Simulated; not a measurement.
# Electron bands of Sb

A single layer of Sb with a hexagonal cell, 1.6 Å from its lowest to its highest nuclei, a = 4.019 Å in the plane. These bands were taken from an LDA calculation by the program (a plane-wave cutoff of 420 eV and 6 × 6 × 1 k-points). Dots are the computed points. Zero is the top of the valence band.

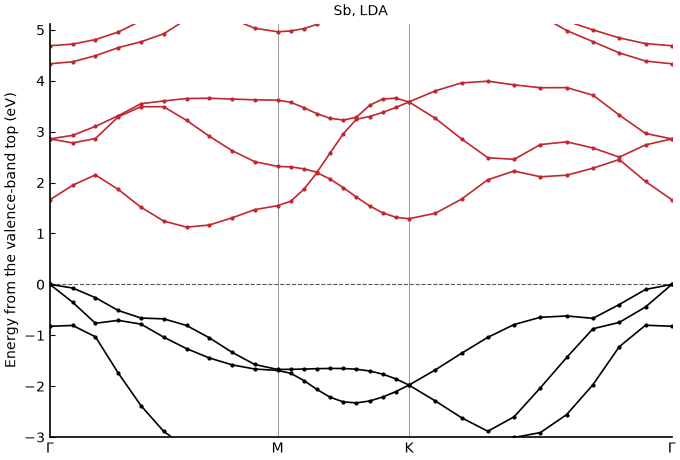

## Read from the plot

1. Where on the path is the highest filled state?
2. Where is the bottom of the conduction band?
3. Is the gap on this path direct, and how large is it?

## Answers

1. At Γ.
2. Between M and Γ (about 40 % of the way from M).
3. Indirect, 1.12 eV; the smallest vertical gap is 1.66 eV.

LDA as a rule gives too small a gap, so the measured one is probably larger. Spin–orbit coupling is left out.

Run time: 9.6 s on 12 threads of Intel Xeon 6975P-C (Granite Rapids), shared host (SCF and bands, LDA, Sb, 2 atoms, k-mesh 6×6×1, cutoff 420 eV).
